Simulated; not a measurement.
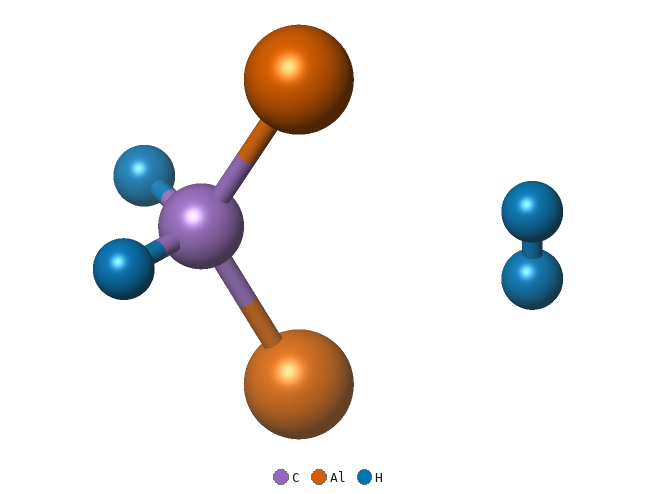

The computed structure is the end point of a PBE0-D4/def2-TZVP optimisation. No frequency run is at hand to confirm it as a minimum. Method: RKS PBE0-D4/def2-TZVPP.

Question: Give the HOMO–LUMO gap at this level.

Answer: 3.80 eV.

Question: Estimate the dispersion correction.

Answer: −17.3 kJ/mol.

Question: Estimate the HOMO energy (Kohn–Sham orbital).

Answer: −5.34 eV.

Run time: the PBE0-D4/def2-TZVPP run behind this (7 atoms in its input) needed 2.3 s (wall time) on 2 threads of Arm Neoverse V1. The host was shared, and the program was a development build.
